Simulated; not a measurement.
```xyz
11

B     0.0186   -0.3841    0.0358
O    -0.7605   -0.9815    1.0072
H    -1.6805   -1.0395    0.7306
F     1.3233   -0.3646    0.2536
H    -0.4321    0.0059   -1.0126
O    -0.2716    1.7543    1.5025
Si    0.9632    2.6273    2.2320
H     1.9318    1.7185    2.9167
H     1.6388    3.3968    1.1526
H     0.4114    3.5789    3.2456
H    -0.5954    0.9790    2.0127
```

Not at a stationary point (largest force 0.9 eV/Å).

The calculation used an electronic-structure code, RKS PBE0/def2-SVP.

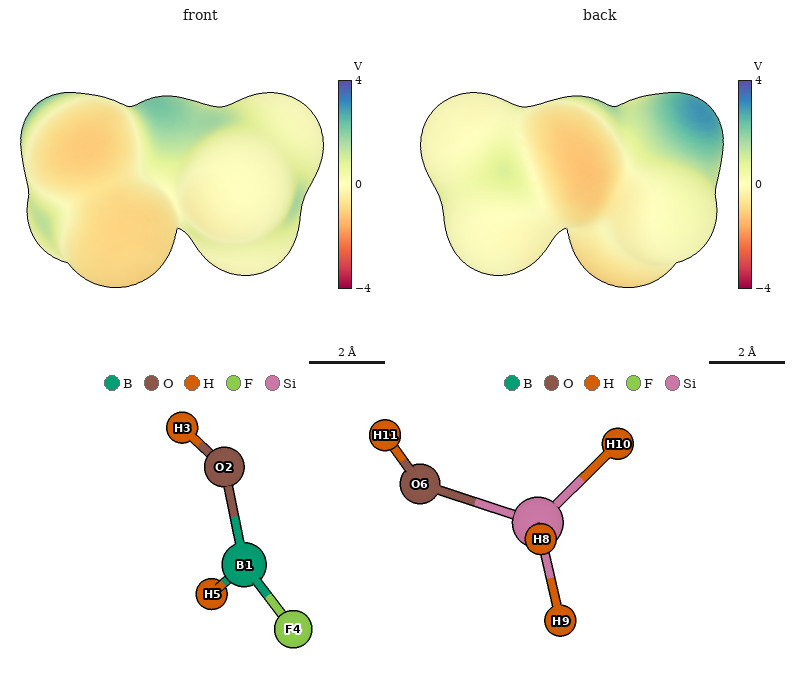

BFH2O···H4OSi. The electrostatic potential painted on the density surface at 0.002 e/bohr³, seen from the front and from behind; red is negative and blue positive. The bare structure is drawn below in the same view.

Q: Describe the electrostatic potential map.

A: The most negative region (about −1.2 V) lies over O6, the most positive (about +2.9 V) over H3. O6 is a likely acceptor of a hydrogen bond.

The PBE0/def2-SVP relaxation behind this (11 atoms in its input) needed 47 s on 2 threads of Arm Neoverse V2, with a peak memory of 0.22 GiB. The host was shared with other jobs. The program was a development build.
